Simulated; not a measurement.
# RuPbO3: the cost of one run

Computed with an electronic-structure code (DFT PBE, scalar-relativistic, plane waves, PAW, unless a step's input says otherwise).

1 further run of the same task is left out (it didn't finish).

### 1 The starting structure

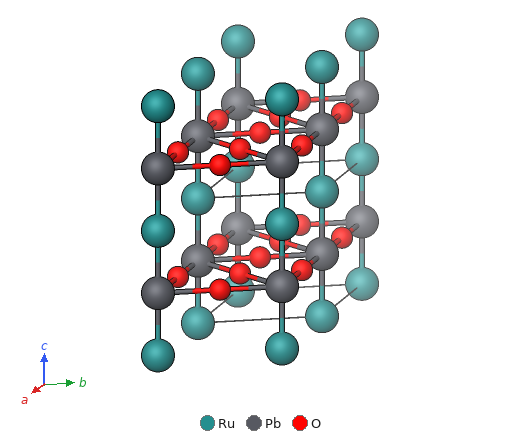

The starting structure, seen slightly off an axis (ruthenium teal, lead dark grey, oxygen red). 2×1×2 cells are drawn. Atoms on the faces are drawn again on the opposite ones.

As a file:

```cif
data_structure
_symmetry_space_group_name_H-M 'P 1'
_symmetry_Int_Tables_number 1
_cell_length_a 4.4663
_cell_length_b 4.4663
_cell_length_c 4.5629
_cell_angle_alpha 90.000
_cell_angle_beta 90.000
_cell_angle_gamma 120.000
_cell_volume 78.83
loop_
_atom_site_label
_atom_site_type_symbol
_atom_site_fract_x
_atom_site_fract_y
_atom_site_fract_z
_atom_site_occupancy
Ru1 Ru 0.00000 0.00000 0.00000 1
Pb1 Pb 0.00000 0.00000 0.50000 1
O1 O 0.50000 0.00000 0.50000 1
O2 O 0.00000 0.50000 0.50000 1
O3 O 0.50000 0.50000 0.50000 1
```

The cell is invented: random cell by space group and Wyckoff sites (P6/mmm, No. 191). Lengths come from tabulated atomic sizes and are only a guess.

### 2 A first look at the guess

input.yaml

```yaml
crystal:
  lattice:
    - [4.46632557, 0.0, 0.0]
    - [-2.23316279, 3.86795141, 0.0]
    - [0.0, 0.0, 4.5628695]
  atoms:
    - { symbol: Ru, position: [0.0, 0.0, 0.0], spin: 1.0 }
    - { symbol: Pb, position: [0.0, 0.0, 0.5] }
    - { symbol: O, position: [0.5, 0.0, 0.5] }
    - { symbol: O, position: [0.0, 0.5, 0.5] }
    - { symbol: O, position: [0.5, 0.5, 0.5] }
basis:
  ecutwfc: 420
kpoints:
  mp_grid: { grid: [6, 6, 4] }
hamiltonian:
  xc: pbe
scf:
  occupations: { method: gaussian, width: 0.1 }
  lower_state_search: "off"
output:
  forces: true
  stress: true
  eigenvalues: true
  populations: true
magnetization:
  spin_polarized: true
```

Launch:

```
> dft run input.yaml --threads 1 --pin off --max-ram 2560MiB --backend cpu --events-out ev --progress --plain --runs-dir out
```

Q: Estimate wall time and peak memory on 1 thread of Intel Xeon Platinum 8259CL at 2.50GHz (Skylake/Cascade Lake), shared host.

About 9.6 s, with a peak of 0.46 GiB.
